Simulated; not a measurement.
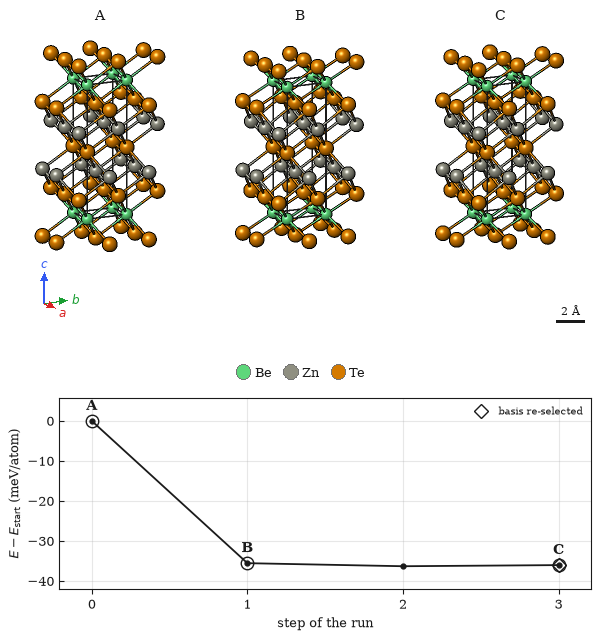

Frames of a relaxation of a crystal of BeZn2Te3 (a generated structure, set up in P-3m1) (coarse preliminary run), marked on the history of the run. The picture is a ball-and-stick view of the cell of the calculation, seen slightly off an axis.

Computed with DFT PBE, scalar-relativistic, plane waves, PAW. Settings: plane-wave cutoff 420 eV; k-point mesh 6 × 6 × 2; occupations gaussian; smearing width 0.1 eV; no spin polarisation; cell and atoms relaxed; force threshold 0.04 eV/Å; at most 70 steps.

### What happens along the run?

The energy falls by 36.0 meV per atom in 2 accepted moves (3 points after the start). The largest force component goes from 0.94 to 0.025 eV/Å. Pressure: −1.87 GPa at the start and 0.02 GPa at the end. At 1 point the geometry stayed and the basis and grid were re-selected for the new cell (energy shift of 0.3 meV per atom at most each time). The largest moves relative to the cell, 0.17 Å, are those of Te atoms. Largest moves by element: Te 0.17 Å, Zn 0.03 Å. Be stays in place. Cell: a = b 4.044 → 3.979 Å (−1.6 %), c 9.905 → 9.805 Å (−1.0 %). Volume −4.1 %. Some distances before and after: Be–Te 2.859 → 2.723 Å, Te–Zn 2.859 → 2.907 Å, Te–Zn 2.859 → 2.835 Å. Among the angles between lasting bonds that change: Be–Te–Zn 180.0° → 174.7°, Te–Be–Te 90.0° → 86.1°, Te–Be–Te 90.0° → 93.9°. The space group stays P-3m1 (No. 164). From step 0 to 1: Te atoms move most (0.19 Å), volume −3.9 %, energy −35.5 meV per atom. From step 1 to 3: Te atoms move most (0.02 Å), volume −0.2 %, energy −0.5 meV per atom.

```tsv
step	E − E(0), meV/atom	largest force component, eV/Å	pressure, GPa	volume, Å³/atom	note
0	0.00	0.9379	-1.87	23.377	
1	-35.52	0.1197	-0.08	22.461	
2	-36.28	0.0248	0.02	22.412	
3	-36.00	0.0251	0.02	22.412	same geometry, new basis
```

Run time: the PBE cell relaxation behind this (6 atoms in its input) took 55 s of wall time on one thread of AMD EPYC (Zen 3), with a peak memory of 0.47 GiB. The command was `dft run input.yaml --threads 1 --pin off --max-ram 2560MiB --backend cpu --events-out ev --progress --plain --runs-dir out`. The host was shared, and the program was a development build.
